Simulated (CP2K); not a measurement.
# PBE/DZVP-MOLOPT-SR-GTH (core potential) run of SiH2Br2 (SMILES Br[SiH2]Br)

What is the vertical ionisation energy of SiH2Br2 at PBE/DZVP-MOLOPT-SR-GTH (core potential)? 

The calculation is run with CP2K 2026.2.

1 further run of the same task is left out (set aside as unsound or not needed).

**1. The molecule**

SiH2Br2 has 5 atoms, charge 0, and is taken as a singlet. SMILES: `Br[SiH2]Br`. Geometry: relaxed at PBE0-D4/def2-TZVP.

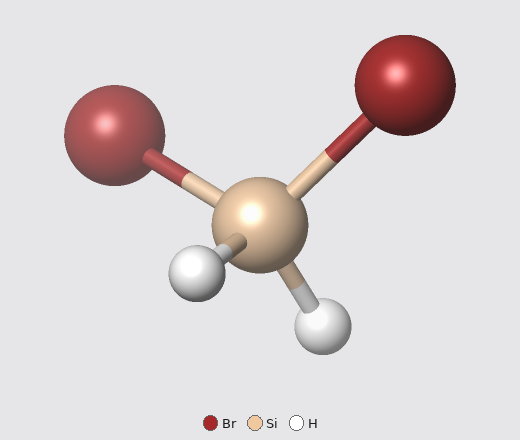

The structure, seen from a chosen angle (bromine red, silicon light orange, hydrogen white).

**2. The energy at PBE/DZVP-MOLOPT-SR-GTH (core potential)**

Contents of run.inp:

```
&GLOBAL
 PROJECT run
 RUN_TYPE ENERGY
 PRINT_LEVEL MEDIUM
&END GLOBAL

&FORCE_EVAL
 METHOD Quickstep
 &DFT
  BASIS_SET_FILE_NAME BASIS_MOLOPT
  POTENTIAL_FILE_NAME GTH_POTENTIALS
  &QS
   METHOD GPW
   EPS_DEFAULT 1.0E-10
  &END QS
  # plane-wave cutoff in Ry
  &MGRID
   CUTOFF 400
   REL_CUTOFF 50
   NGRIDS 4
  &END MGRID
  # no periodic images
  &POISSON
   PERIODIC NONE
   POISSON_SOLVER MULTIPOLE
  &END POISSON
  # SCF settings
  &SCF
   SCF_GUESS ATOMIC
   EPS_SCF 1.0E-06
   MAX_SCF 50
   &OT
    MINIMIZER DIIS
    PRECONDITIONER FULL_ALL
   &END OT
   &OUTER_SCF
    EPS_SCF 1.0E-06
    MAX_SCF 8
   &END OUTER_SCF
  &END SCF
  &XC
   &XC_FUNCTIONAL PBE
   &END XC_FUNCTIONAL
  &END XC
  &PRINT
   &MOMENTS
    PERIODIC F
    REFERENCE COM
    MAX_MOMENT 1
   &END MOMENTS
   &MO_CUBES
    NLUMO 1
    NHOMO -1
    WRITE_CUBE F
   &END MO_CUBES
   &HIRSHFELD OFF
   &END HIRSHFELD
  &END PRINT
 &END DFT
 &SUBSYS
  # box in angstrom
  &CELL
   ABC 9.8 10.1 9.4
   PERIODIC NONE
  &END CELL
  &COORD
   SCALED T
   Br   0.35836122   0.34883911   0.52073936
   Si   0.54518980   0.46695792   0.48801277
   Br   0.49888367   0.65116089   0.37134362
   H    0.64163878   0.38805297   0.40222660
   H    0.60114490   0.50269356   0.62865638
  &END COORD
  &KIND Br
   BASIS_SET DZVP-MOLOPT-SR-GTH-q7
   POTENTIAL GTH-PBE-q7
  &END KIND
  &KIND Si
   BASIS_SET DZVP-MOLOPT-SR-GTH-q4
   POTENTIAL GTH-PBE-q4
  &END KIND
  &KIND H
   BASIS_SET DZVP-MOLOPT-SR-GTH-q1
   POTENTIAL GTH-PBE-q1
  &END KIND
 &END SUBSYS
&END FORCE_EVAL
```

Launch:

```sh
$ OMP_NUM_THREADS=1 cp2k.psmp -i run.inp -o run.out
```

The program printed:

```text
CP2K| version string:                                       CP2K version 2026.2
[...]
 GLOBAL| Method name                                                        CP2K
[...]
 GLOBAL| Run type                                                         ENERGY
[...]
 DFT| Spin restricted Kohn-Sham (RKS) calculation                            RKS
 DFT| Multiplicity                                                             1
[...]
 DFT| Charge                                                                   0
[...]
 FUNCTIONAL| PBE:
 QS| Method:                                                                 GPW
[...]
 QS| Density cutoff [a.u.]:                                                200.0
[...]
 QS| Relative density cutoff [a.u.]:                                        25.0
[...]
                             - Atoms:                                          5
[...]
                             - Spherical basis functions:                     49
[...]
 Number of electrons:                                                         20
[...]
     1 OT DIIS     0.15E+00    1.1     0.17425206       -31.0866961815 -3.11E+01
[...]
    18 OT DIIS     0.15E+00    1.1     0.00000090       -31.9960366958 -6.65E-11
  *** SCF run converged in    18 steps ***
[...]
  Overlap energy of the core charge distribution:               0.00000002769234
  Self energy of the core charge distribution:                -68.36951953355994
  Core Hamiltonian energy:                                     15.59182745452835
  Hartree energy:                                              27.90625466608471
  Exchange-correlation energy:                                 -7.12459931057516
  Total energy:                                               -31.99603669582971
[...]
                     Mulliken Population Analysis
 #  Atom  Element  Kind  Atomic population                           Net charge
       1     Br       1          7.154734                             -0.154734
       2     Si       2          3.818208                              0.181792
       3     Br       1          7.153674                             -0.153674
       4     H        3          0.936914                              0.063086
       5     H        3          0.936470                              0.063530
 # Total charge                             20.000000                 -0.000000
[...]
  Dipole moment [Debye]
    X=  0.1039958E+01 Y= -0.2905489E+00 Z=  0.3643039E+00  Total=      1.1395831
[...]
 HOMO - LUMO gap [eV] :    5.809718
 ENERGY| Total FORCE_EVAL ( QS ) energy [hartree]            -31.996036695829705
[...]
```

It took 22 s on 1 thread of Arm Neoverse V1, shared host; peak memory 0.75 GiB.

**3. The doublet cation at the same level**

Contents of gas.inp:

```
&force_eval
  method QUICKSTEP
  &dft
    basis_set_file_name BASIS_MOLOPT
    potential_file_name GTH_POTENTIALS
    charge 1
    multiplicity 2
    lsd T
    &qs
      method GPW
      eps_default 1.0E-10
    &end qs
    &mgrid
      cutoff 400
      rel_cutoff 50
      ngrids 4
    &end mgrid
    &poisson
      periodic NONE
      poisson_solver MULTIPOLE
    &end poisson
    &scf
      scf_guess ATOMIC
      eps_scf 1.0E-06
      max_scf 40
      &ot ON
        minimizer CG
        preconditioner FULL_ALL
      &end ot
      &outer_scf
        eps_scf 1.0E-06
        max_scf 8
      &end outer_scf
    &end scf
    &xc
      &xc_functional PBE
      &end xc_functional
    &end xc
    &print
      &moments
        periodic F
        reference COM
        max_moment 1
      &end moments
      &mo_cubes
        nlumo 3
        nhomo -1
        write_cube F
      &end mo_cubes
      &hirshfeld OFF
      &end hirshfeld
    &end print
  &end dft
  &subsys
    &cell
      abc [angstrom] 9.8 10.1 9.4
      periodic NONE
    &end cell
    &coord
      Br    -1.672690    -1.239290     0.362310
      Si     0.158230    -0.046290     0.054680
      Br    -0.295570     1.814160    -1.042010
      H      1.103430    -0.843230    -0.751710
      H      0.706590     0.314640     1.376730
    &end coord
    &topology
      &center_coordinates
      &end center_coordinates
    &end topology
    &kind Br
      basis_set DZVP-MOLOPT-SR-GTH-q7
      potential GTH-PBE-q7
    &end kind
    &kind Si
      basis_set DZVP-MOLOPT-SR-GTH-q4
      potential GTH-PBE-q4
    &end kind
    &kind H
      basis_set DZVP-MOLOPT-SR-GTH-q1
      potential GTH-PBE-q1
    &end kind
  &end subsys
&end force_eval

&global
  project_name gas
  run_type ENERGY
  print_level MEDIUM
&end global
```

Launch:

```sh
$ OMP_NUM_THREADS=1 cp2k.psmp -i gas.inp -o gas.out
```

The program printed:

```text
CP2K| version string:                                       CP2K version 2026.2
[...]
 GLOBAL| Method name                                                        CP2K
[...]
 GLOBAL| Run type                                                         ENERGY
[...]
 DFT| Spin unrestricted (spin-polarized) Kohn-Sham calculation               UKS
 DFT| Multiplicity                                                             2
[...]
 DFT| Charge                                                                   1
[...]
 FUNCTIONAL| PBE:
 QS| Method:                                                                 GPW
[...]
 QS| Density cutoff [a.u.]:                                                200.0
[...]
 QS| Relative density cutoff [a.u.]:                                        25.0
[...]
                             - Atoms:                                          5
[...]
                             - Spherical basis functions:                     49
[...]
 Number of electrons:                                                         10
[...]
     1 OT CG       0.15E+00    1.7     0.07656627       -30.8563814484 -3.09E+01
[...]
    12 OT CG       0.22E+00    1.8     0.00000040       -31.6242232923 -2.35E-10
  *** SCF run converged in    12 steps ***
[...]
  Overlap energy of the core charge distribution:               0.00000002769232
  Self energy of the core charge distribution:                -68.36951953355994
  Core Hamiltonian energy:                                     15.29742938995613
  Hartree energy:                                              28.24909672047903
  Exchange-correlation energy:                                 -6.80122989684142
  Total energy:                                               -31.62422329227388
[...]
                     Mulliken Population Analysis
 #  Atom  Element  Kind  Atomic population (alpha,beta) Net charge  Spin moment
       1     Br       1         3.583062     3.190831     0.226107     0.392231
       2     Si       2         1.846115     1.830083     0.323803     0.016032
       3     Br       1         3.583032     3.189139     0.227829     0.393892
       4     H        3         0.493842     0.395162     0.110996     0.098681
       5     H        3         0.493950     0.394786     0.111265     0.099164
 # Total charge and spin       10.000000     9.000000     1.000000     1.000000
[...]
  Dipole moment [Debye]
    X=  0.2244036E+01 Y= -0.6353813E+00 Z=  0.7741938E+00  Total=      2.4573933
[...]
 HOMO - LUMO gap [eV] :    0.079269
 ENERGY| Total FORCE_EVAL ( QS ) energy [hartree]            -31.624223292273879
[...]
```

Wall time 2.5 min (1 thread of Arm Neoverse V1, shared host); peak memory 0.95 GiB.

**4. Outcome**

At PBE/DZVP-MOLOPT-SR-GTH (core potential):

| quantity | value |
| --- | --- |
| singlet SiH2Br2: total energy | -31.99604 Eh |
| singlet SiH2Br2: dipole moment | 1.14 D |
| singlet SiH2Br2: HOMO energy | -7.21 eV |
| singlet SiH2Br2: LUMO energy | -1.40 eV |
| singlet SiH2Br2: HOMO–LUMO gap | 5.81 eV |
| doublet cation: total energy | -31.62422 Eh |
| doublet cation: HOMO energy (highest over α and β) | -13.11 eV |
| doublet cation: LUMO energy (lowest over α and β) | -13.03 eV |
| doublet cation: ⟨S²⟩ | 0.752 |
| vertical ionisation energy (to the doublet cation) | 10.118 eV |

The vertical ionisation energy comes to 10.12 eV (976 kJ/mol). The negative HOMO energy of the first species, 7.21 eV, lies 2.90 eV below that difference.
